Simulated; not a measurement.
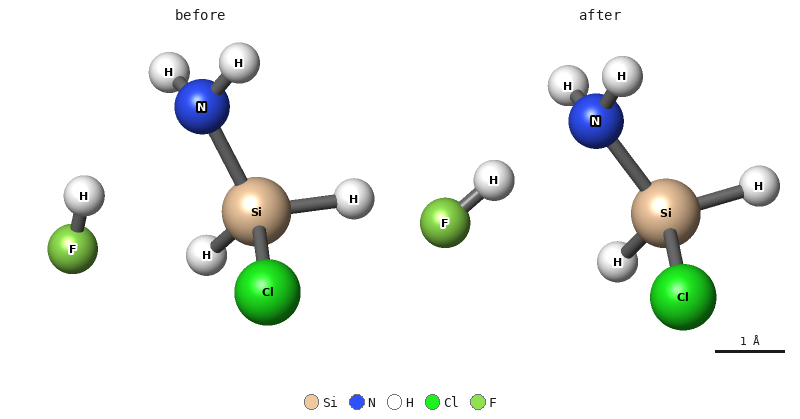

The structure of SiNH5ClF before (left) and after (right) a relaxation, at one scale.

Style: ball-and-stick. Shown at a tilt.

The run was meant to prepare an end point of a later path (reaction) calculation, from a guessed geometry; whether the relaxed structure still is that end point isn't judged here.

Theory: RKS B3LYP/6-31G*. Set-up: no spin polarisation; force threshold 0.03 eV/Å; at most 50 steps.

### What changed between the two?

The largest move after the best rigid fit is that of the F atom, 0.59 Å. By element the largest moves are F 0.59 Å, H 0.34 Å, Cl 0.25 Å, N 0.23 Å, Si 0.14 Å. Some distances before and after: N–Si 1.787 → 1.756 Å, F–H 0.935 → 0.956 Å, Cl–Si 2.074 → 2.068 Å, H–N 1.013 → 1.017 Å. Bond angles that change, for instance: Cl–Si–H 102.0° → 105.7°, N–Si–H 110.1° → 107.0°, Cl–Si–H 114.1° → 111.2°. Over 6 accepted moves (7 points after the start) the energy falls by 5.25 kcal/mol. Largest force component: 1.1 eV/Å at the start, 0.025 eV/Å at the end. The line search rejected the trial step at point 3 of the run, counted from 0. The run took 30 s on 1 thread of Arm Neoverse V2 (shared host), peak memory 0.15 GiB.

Limits of the set-up: the start holds two separate molecules, 2.2 Å apart at their closest, whose relative position is a soft coordinate and is computed without a dispersion correction.
